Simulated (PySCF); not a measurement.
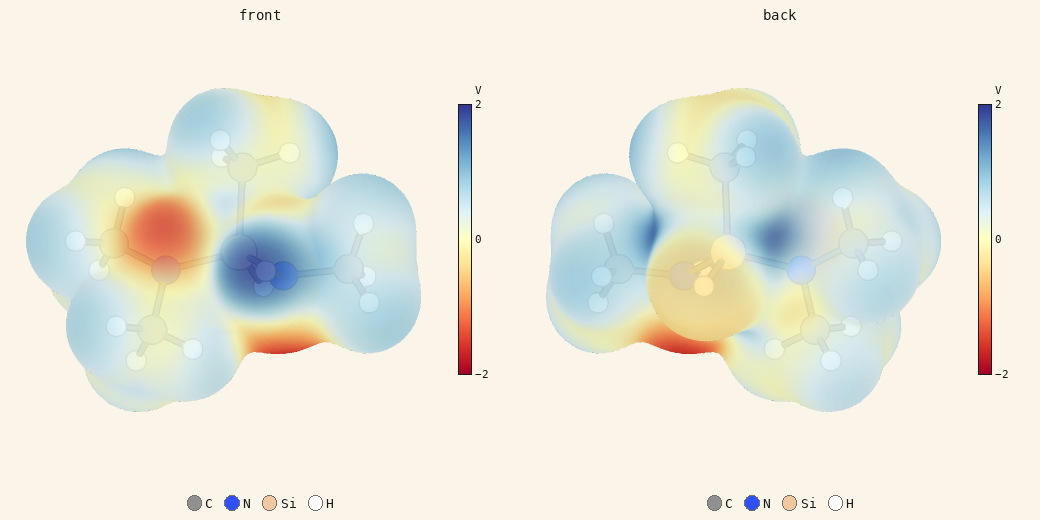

The picture shows: C4H14N2Si. The electrostatic potential painted on the density surface at 0.004 e/bohr³, seen from the front and from behind; the colour scale runs from red (negative) to blue (positive).

Geometry: GFN2-xTB.

All numbers below come from PBE0/pcSseg-1, SCF density, gas phase, non-relativistic in PySCF.

```tsv
atom	x (Å)	y (Å)	z (Å)
C	2.3246	-1.5016	-0.8950
N	1.0317	-1.2503	-0.3102
Si	0.3056	0.3137	-0.3173
C	1.2745	1.6777	0.5884
N	-1.1952	0.0758	0.4946
C	-1.9447	1.1866	1.0201
C	-2.0577	-1.0177	0.1220
H	2.4277	-0.8896	-1.7877
H	2.4105	-2.5518	-1.1826
H	3.1537	-1.2597	-0.2190
H	0.8727	-1.8296	0.5007
H	0.2233	0.6735	-1.7489
H	1.2680	1.5361	1.6655
H	0.8834	2.6683	0.3803
H	2.3108	1.6686	0.2644
H	-2.6323	1.6058	0.2740
H	-1.2678	1.9701	1.3440
H	-2.5402	0.8585	1.8775
H	-2.5895	-1.3887	1.0038
H	-1.4629	-1.8204	-0.3011
H	-2.8049	-0.7083	-0.6194
```

Which sites attract a positive test charge, and which a negative one?

A positive charge is drawn to the negative regions and a negative charge to the positive ones. The most negative region (about −1.5 V) lies over N2, the most positive (about +1.7 V) over H11. N2 is a likely acceptor of a hydrogen bond.

How polar is the molecule by this calculation?

Its dipole moment is 0.78 D.

Time and hardware: the PBE0/pcSseg-1 NMR shielding run behind this (21 atoms in its input) took 72 s of wall time on one thread of Arm Neoverse N1, with a peak memory of 0.87 GiB. The host was shared with other jobs, which can slow a run.
